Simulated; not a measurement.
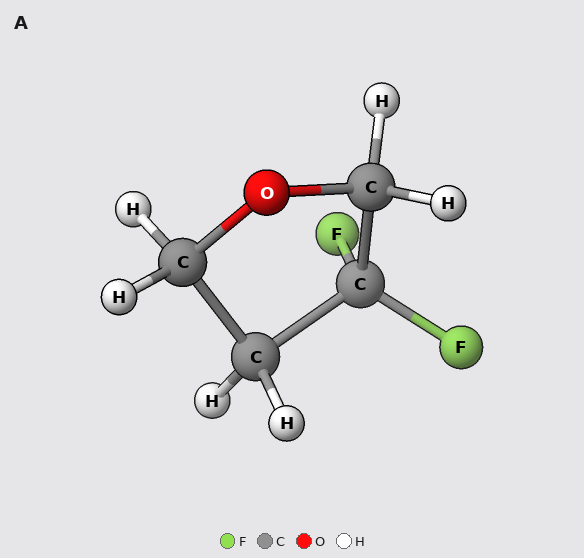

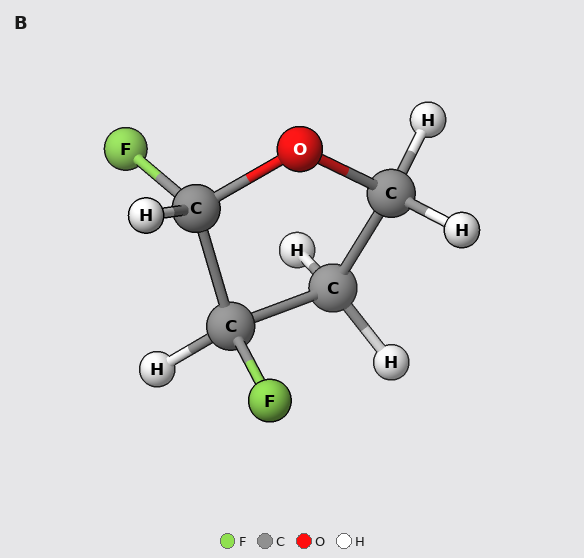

2 stationary structures of one formula. Geometries: PBE-D4/def2-SVP. Electronic energies: PBE-D4/def2-SVP, without zero-point energy. No frequency run is at hand to confirm each as a minimum.

### How are they related?

They are constitutional isomers of C4H6F2O: A `FC1(F)CCOC1`, B `F[C@@H]1CCO[C@H]1F`.

### Which is lowest in energy, and by how much?

B is lowest; A lies 3.1 kJ/mol above it.

Of two timed runs behind this (inputs of 13 atoms), the shorter took 5.5 s of wall time and the longer 19 s, on 4 threads of AMD EPYC 9R45 or Intel Xeon Platinum 8259CL. The hosts were shared with other jobs. The program was a development build.
